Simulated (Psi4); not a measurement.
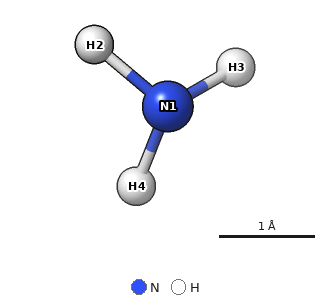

**Figure 1.** The starting structure (ball-and-stick view, seen at a tilt; atoms are numbered from 1 in the order of the input). Bond lengths as drawn: H–N 1.01 Å.

# Geometry relaxation, with input and output: NH3 (part 1 of 2)

NH3, SMILES N, computed with M06-2X/6-31+G*, RKS (Psi4 1.11).

The geometry comes from this level: GFN2-xTB.

**The input (job.inp)**
```
memory 1.6 GB

molecule {
  N     -0.12880373     0.45888219     0.20420381
  H      0.92961297    -0.56780601     1.42368187
  H     -1.68556011    -0.56808947    -0.22364909
  H      0.88475087     0.67699438    -1.40423659
  units bohr
}

set basis 6-31+G*
set reference rks
set geom_maxiter 60

result = opt("m06-2x")
```

Run on 1 thread of Intel Xeon (Granite Rapids), 128 GiB of memory available, shared host.

Launched with:
```bash
psi4 -n 1 job.inp job.out
```

**Log**
```
Psi4 1.11 release

gradient() will perform analytic gradient computation.

   => Loading Basis Set <=

    Name: 6-31+G*
    Role: ORBITAL
    Keyword: BASIS

         ---------------------------------------------------------
                                   SCF
                              RKS Reference
                        1 Threads,   1525 MiB Core
         ---------------------------------------------------------

  ==> Geometry <==

    Molecular point group: c1
    Full point group: C1

    Geometry (in Bohr), charge = 0, multiplicity = 1:

       Center              X                  Y                   Z               Mass
    ------------   -----------------  -----------------  -----------------  -----------------
         N           -0.030496284965     0.108648609809     0.048348425784    14.003074004430
         H            1.027920415035    -0.918039590191     1.267826485784     1.007825032230
         H           -1.587252664965    -0.918323050191    -0.379504474216     1.007825032230
         H            0.983058315035     0.326760799809    -1.560091974216     1.007825032230

  Running in c1 symmetry.

  Rotational constants: A =     10.03322  B =     10.02916  C =      6.25425 [cm^-1]
  Rotational constants: A = 300788.25433  B = 300666.54205  C = 187497.68160 [MHz]
  Nuclear repulsion =   11.945306882314719

  Charge       = 0
  Multiplicity = 1
  Electrons    = 10
  Nalpha       = 5
  Nbeta        = 5

  ==> Algorithm <==

  SCF Algorithm Type is DF.
  DIIS enabled.
  MOM disabled.
  Fractional occupation disabled.
  Guess Type is SAD.
  Energy threshold   = 1.00e-08
  Density threshold  = 1.00e-08
  Integral threshold = 1.00e-12

  ==> Primary Basis <==

  Basis Set: 6-31+G*
    Blend: 6-31+G*
    Number of shells: 14
    Number of basis functions: 25
    Number of Cartesian functions: 25
    Spherical Harmonics?: false
    Max angular momentum: 2

  ==> DFT Potential <==

   => LibXC <=

    Version 7.1.2

   => Composite Functional: M06-2X <=

    Deriv               =              1
    GGA                 =           TRUE
    Meta                =           TRUE

    Exchange Hybrid     =           TRUE
    MP2 Hybrid          =          FALSE

   => Exchange Functionals <=

    1.0000   XC_HYB_MGGA_X_M06_2X

   => Exact (HF) Exchange <=

    0.5400               HF

   => Correlation Functionals <=

    1.0000   XC_MGGA_C_M06_2X

   => LibXC Density Thresholds  <==

    XC_MGGA_C_M06_2X:  1.00E-12
    XC_HYB_MGGA_X_M06_2X:  1.00E-15

   => Molecular Quadrature <=

    Radial Scheme          =       TREUTLER
    Pruning Scheme         =           NONE
    Nuclear Scheme         =       TREUTLER

    Blocking Scheme        =         OCTREE
    BS radius alpha        =              1
    Pruning alpha          =              1
    Radial Points          =             75
    Spherical Points       =            302
    Total Points           =          88536
    Total Blocks           =            709
    Max Points             =            256
    Max Functions          =             25
    Weights Tolerance      =       1.00E-15

   => Loading Basis Set <=

    Name: (6-31+G* AUX)
    Role: JKFIT
    Keyword: DF_BASIS_SCF

  ==> Integral Setup <==

  DFHelper Memory: AOs need 0.001 GiB; user supplied 0.958 GiB.
  SCF_SUBTYPE=INCORE selected. In-core MEM_DF algorithm will be used.
  Using in-core AOs.

  ==> MemDFJK: Density-Fitted J/K Matrices <==

    J tasked:                   Yes
    K tasked:                   Yes
    wK tasked:                   No
    Memory [MiB]:               980
    Algorithm:                 Core
    Schwarz Cutoff:           1E-12
    Mask sparsity (%):       0.0000
    Fitting Condition:        1E-10

   => Auxiliary Basis Set <=

  Basis Set: (6-31+G* AUX)
    Blend: HEAVY-AUG-CC-PVDZ-JKFIT
    Number of shells: 55
    Number of basis functions: 176
    Number of Cartesian functions: 176
    Spherical Harmonics?: false
    Max angular momentum: 3

  Cached 100.0% of DFT collocation blocks in 0.160 [GiB].

  Minimum eigenvalue in the overlap matrix is 1.5285574663E-02.
  Reciprocal condition number of the overlap matrix is 2.6080383522E-03.
    Using symmetric orthogonalization.

  ==> Pre-Iterations <==

  SCF Guess: Superposition of Atomic Densities via on-the-fly atomic UHF (no occupation information).

   -------------------------
    Irrep   Nso     Nmo
   -------------------------
     A         25      25
   -------------------------
    Total      25      25
   -------------------------

  ==> Iterations <==

                           Total Energy        Delta E     RMS |[F,P]|

   @DF-RKS iter SAD:   -56.12608087254591   -5.61261e+01   0.00000e+00
   @DF-RKS iter   1:   -56.36442229164832   -2.38341e-01   2.40381e-02 DIIS/ADIIS
   @DF-RKS iter   2:   -56.32912203849641    3.53003e-02   2.59510e-02 DIIS/ADIIS
   @DF-RKS iter   3:   -56.51988387138770   -1.90762e-01   5.82267e-04 DIIS/ADIIS
   @DF-RKS iter   4:   -56.52002232388993   -1.38453e-04   1.25859e-04 DIIS/ADIIS
   @DF-RKS iter   5:   -56.52002771330158   -5.38941e-06   2.71045e-05 DIIS
   @DF-RKS iter   6:   -56.52002802362621   -3.10325e-07   3.75400e-06 DIIS
   @DF-RKS iter   7:   -56.52002803322686   -9.60065e-09   4.20188e-07 DIIS
   @DF-RKS iter   8:   -56.52002803348386   -2.56996e-10   5.20580e-08 DIIS
   @DF-RKS iter   9:   -56.52002803348814   -4.27747e-12   4.70892e-09 DIIS
  Energy and wave function converged.

  ==> Post-Iterations <==

   Electrons on quadrature grid:
      Ntotal   =   10.0000061401 ; deviation = 6.140e-06

    Orbital Energies [Eh]
    ---------------------

    Doubly Occupied:

       1A    -14.742396     2A     -0.958415     3A     -0.536865
       4A     -0.536742     5A     -0.333099

    Virtual:

       6A      0.052233     7A      0.108021     8A      0.108041
       9A      0.145537    10A      0.245853    11A      0.245951
      12A      0.292346    13A      0.896634    14A      0.896683
      15A      0.953047    16A      1.020152    17A      1.020377
      18A      1.163012    19A      1.190115    20A      1.719968
      21A      1.720033    22A      2.019029    23A      2.512288
      24A      2.512456    25A      3.757743

    Final Occupation by Irrep:
              A
    DOCC [     5 ]
    NA   [     5 ]
    NB   [     5 ]

  @DF-RKS Final Energy:   -56.52002803348814

   => Energetics <=

    Nuclear Repulsion Energy =             11.9453068823147195
    One-Electron Energy =                 -99.5405622859447163
    Two-Electron Energy =                  34.9235750101767906
    DFT Exchange-Correlation Energy =      -3.8483476400349370
    Empirical Dispersion Energy =           0.0000000000000000
    VV10 Nonlocal Energy =                  0.0000000000000000
    Total Energy =                        -56.5200280334881384

Computation Completed

Properties will be evaluated at   0.000000,   0.000000,   0.000000 [a0]

Properties computed using the SCF density matrix

 Multipole Moments:

 ------------------------------------------------------------------------------------
     Multipole            Electronic (a.u.)      Nuclear  (a.u.)        Total (a.u.)
 ------------------------------------------------------------------------------------

 L = 1.  Multiply by 2.5417464519 to convert [e a0] to [Debye]
 Dipole X            :         -0.0286379            0.2102521            0.1816142
 Dipole Y            :          0.1015097           -0.7490616           -0.6475519
 Dipole Z            :          0.0453051           -0.3333310           -0.2880259
 Magnitude           :                                                    0.7316188

 ------------------------------------------------------------------------------------

	total time  =          2 seconds =       0.03 minutes

         ------------------------------------------------------------
                                   SCF GRAD
         ------------------------------------------------------------

  ==> Geometry <==

    Molecular point group: c1
    Full point group: C1

    Geometry (in Bohr), charge = 0, multiplicity = 1:

       Center              X                  Y                   Z               Mass
    ------------   -----------------  -----------------  -----------------  -----------------
         N           -0.030496284965     0.108648609809     0.048348425784    14.003074004430
         H            1.027920415035    -0.918039590191     1.267826485784     1.007825032230
         H           -1.587252664965    -0.918323050191    -0.379504474216     1.007825032230
         H            0.983058315035     0.326760799809    -1.560091974216     1.007825032230

  Nuclear repulsion =   11.945306882314719

  ==> Basis Set <==

  Basis Set: 6-31+G*
    Blend: 6-31+G*
    Number of shells: 14
    Number of basis functions: 25
    Number of Cartesian functions: 25
    Spherical Harmonics?: false
    Max angular momentum: 2

  ==> DFJKGrad: Density-Fitted SCF Gradients <==

    Gradient:                    1
    J tasked:                  Yes
    K tasked:                  Yes
    wK tasked:                  No
    Integrals threads:           1
    Memory [MiB]:             1144
    Schwarz Cutoff:          1E-12
    Fitting Condition:       1E-10

   => Auxiliary Basis Set <=

  Basis Set: (6-31+G* AUX)
    Blend: HEAVY-AUG-CC-PVDZ-JKFIT
    Number of shells: 55
    Number of basis functions: 176
    Number of Cartesian functions: 176
    Spherical Harmonics?: false
    Max angular momentum: 3

  ==> DFT Potential <==

   => LibXC <=

    Version 7.1.2

   => Composite Functional: M06-2X <=

    Deriv               =              1
    GGA                 =           TRUE
    Meta                =           TRUE

    Exchange Hybrid     =           TRUE
    MP2 Hybrid          =          FALSE

   => Exchange Functionals <=

    1.0000   XC_HYB_MGGA_X_M06_2X

   => Exact (HF) Exchange <=

    0.5400               HF

   => Correlation Functionals <=

    1.0000   XC_MGGA_C_M06_2X

   => LibXC Density Thresholds  <==

    XC_MGGA_C_M06_2X:  1.00E-12
    XC_HYB_MGGA_X_M06_2X:  1.00E-15

   => Molecular Quadrature <=

    Radial Scheme          =       TREUTLER
    Pruning Scheme         =           NONE
    Nuclear Scheme         =       TREUTLER

    Blocking Scheme        =         OCTREE
    BS radius alpha        =              1
    Pruning alpha          =              1
    Radial Points          =             75
    Spherical Points       =            302
    Total Points           =          88536
    Total Blocks           =            709
    Max Points             =            256
    Max Functions          =             25
    Weights Tolerance      =       1.00E-15

  -Total Gradient:
     Atom            X                  Y                   Z
    ------   -----------------  -----------------  -----------------
       1        0.000592093668    -0.002573224738    -0.001010514922
       2       -0.001702937126     0.001548037194    -0.002059796540
       3        0.002527417178     0.001575789066     0.000706245523
       4       -0.001580949713    -0.000499854009     0.002472763928

	total time  =          0 seconds =       0.00 minutes

    			-----------------------------------------

    			 OPTKING 3.0: for geometry optimizations

    			        with contributions from

    			-----------------------------------------

	                            ===> Fragment 1 <==

	 Z (Atomic Numbers)          Masses                          Geom
	       7.000000            14.003074         -0.03049628  0.10864861  0.04834843
	       1.000000             1.007825          1.02792042 -0.91803959  1.26782649
	       1.000000             1.007825         -1.58725266 -0.91832305 -0.37950447
	       1.000000             1.007825          0.98305832  0.32676080 -1.56009197

	 - Coordinate -           - BOHR/RAD -       - ANG/DEG -
	 R(1,2)           =         1.913495           1.012578
	 R(1,3)           =         1.913431           1.012544
	 R(1,4)           =         1.913621           1.012645
	 B(2,1,3)         =         1.880266         107.731311
	 B(2,1,4)         =         1.879533         107.689305
	 B(3,1,4)         =         1.879844         107.707137
	 O(2,1,3,4)       =         1.028935          58.953658
	 O(3,1,2,4)       =        -1.028770         -58.944207
	 O(4,1,2,3)       =         1.029159          58.966492

	        --- Internal Coordinate Step in ANG or DEG, aJ/ANG or AJ/DEG ---
	-------------------------------------------------------------------------------
	           Coordinate      Previous         Force          Change          New
	           ----------      --------        ------          ------        ------
	               R(1,2)       1.01258        0.02535        0.00357       1.01615
	               R(1,3)       1.01254        0.02529        0.00357       1.01611
	               R(1,4)       1.01264        0.02419        0.00341       1.01606
	             B(2,1,3)     107.73131        0.00000        0.03429     107.76560
	             B(2,1,4)     107.68931        0.00001        0.04749     107.73679
	             B(3,1,4)     107.70714        0.00000        0.02916     107.73630
	           O(2,1,3,4)      58.95366       -0.00001       -0.08915      58.86451
	           O(3,1,2,4)     -58.94421        0.00001        0.07944     -58.86477
	           O(4,1,2,3)      58.96649       -0.00001       -0.08645      58.88004
	-------------------------------------------------------------------------------

	                                 ==> Convergence Check <==

	Measures of convergence in internal coordinates in au.

	Criteria marked as inactive (o), active & met (*), and active & unmet ( ).

	----------------------------------------------------------------------------------------------~
	   Step    Total Energy     Delta E     Max Force     RMS Force      Max Disp      RMS Disp   ~
	----------------------------------------------------------------------------------------------~
	  Convergence Criteria     1.00e-06 *    3.00e-04 *             o    1.20e-03 *             o~
	----------------------------------------------------------------------------------------------~
	     1     -56.52002803   -5.65e+01      3.08e-03      1.75e-03 o    6.75e-03      3.95e-03 o  ~
	----------------------------------------------------------------------------------------------

Next Geometry in Ang
	Fragment 1 (Ang)
```

The Psi4 run behind this (4 atoms in its input) took 4.2 s on one thread of Intel Xeon 6975P-C (Granite Rapids). The machine was shared, so the time is rough.
